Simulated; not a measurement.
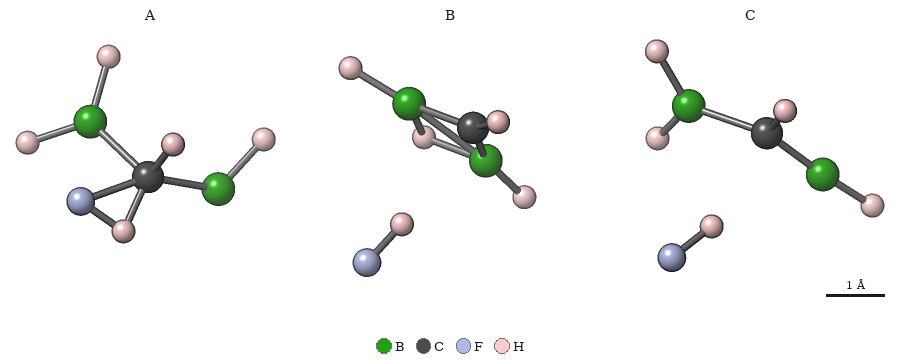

3 geometries from one relaxation of CH5B2F, in shuffled order. Style: ball-and-stick. Shown from a free direction.



Level of theory: RKS PBE-D4/def2-SVP. Settings: force threshold 0.03 eV/Å; at most 250 steps.

Order the frames from highest to lowest energy.

Answer. A, C, B. They are steps 0, 10, 28, at +1136.4 kJ/mol, +117.1 kJ/mol relative to the last. The atom that moves furthest after the best rigid fit is an H atom (1.80 Å). Largest moves by element: H 1.80 Å, F 1.15 Å, C 1.03 Å, B 0.75 Å. Near-neighbour distances that change, for instance: B–H 3.419 → 1.351 Å, C–F 1.350 → 2.995 Å, B–F 1.839 → 2.930 Å, C–H 1.090 → 2.090 Å. New bonds form, among them: B–H (3.42 → 1.35 Å). Bonds break, among them: C–F (1.35 → 3.00 Å), C–H (1.09 → 2.09 Å). Among the angles between lasting bonds that change: B–C–H 102.7° → 143.4°, B–C–H 105.6° → 143.4°, B–C–B 109.3° → 73.2°. After 25 accepted moves (28 points after the start) the energy has fallen by 1136.4 kJ/mol. The largest force component goes from 16 to 0.016 eV/Å. The line search rejected the trial steps at points 19, 24, 26 of the run, counted from 0.

A run of the calculation behind this (9 atoms in its input) took 30 s (wall time) on 2 threads of Arm Neoverse V2. Launch command: `dft run in.yaml --threads 2 --pin off --events-out ev --progress --plain --max-ram 4352MiB`. The host was shared with other jobs. The program was a development build.
